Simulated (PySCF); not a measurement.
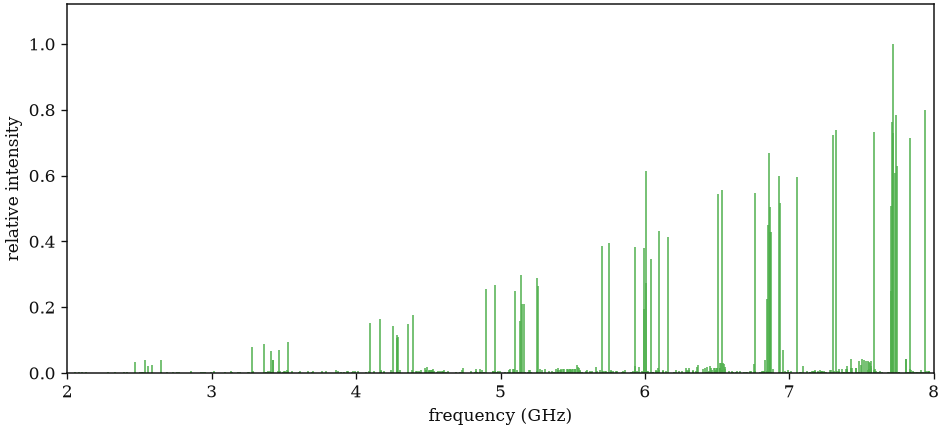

CH₅Cl₃O₃Si₃, SMILES ClC(Cl)(Cl)[SiH]1O[SiH2]O[SiH2]O1. Simulated rotational absorption lines between 2 and 8 GHz at 5 K: rigid rotor with the equilibrium constants and dipole of one optimised conformer (PBE0-D3(BJ)/def2-SVP, PySCF 2.14.0), commonest isotopes; no centrifugal distortion, hyperfine structure, internal rotation or nuclear-spin weights; lines within 1 MHz of each other are summed.

What are the rotational constants, and what kind of rotor is it?

Answer. Rotational constants A, B, C = 0.9324, 0.4577, 0.3961 GHz; Ray's κ = −0.77, an asymmetric top on the prolate side.

Which dipole components drive the lines?

Answer.
|μa|, |μb|, |μc| = 0.96, 0.00, 0.31 D; a-type lines carry 90 % of the intensity in this range.

Known limits of this run: coarse grid, loose stop and no frequency check, small forces are noise and the end may be a saddle.

The PBE0-D3(BJ)/def2-SVP geometry optimisation behind this (15 atoms in its input) needed 7.3 min (wall time) on one thread of Arm Neoverse N1, with a peak memory of 1.1 GiB. The host was shared with other jobs.
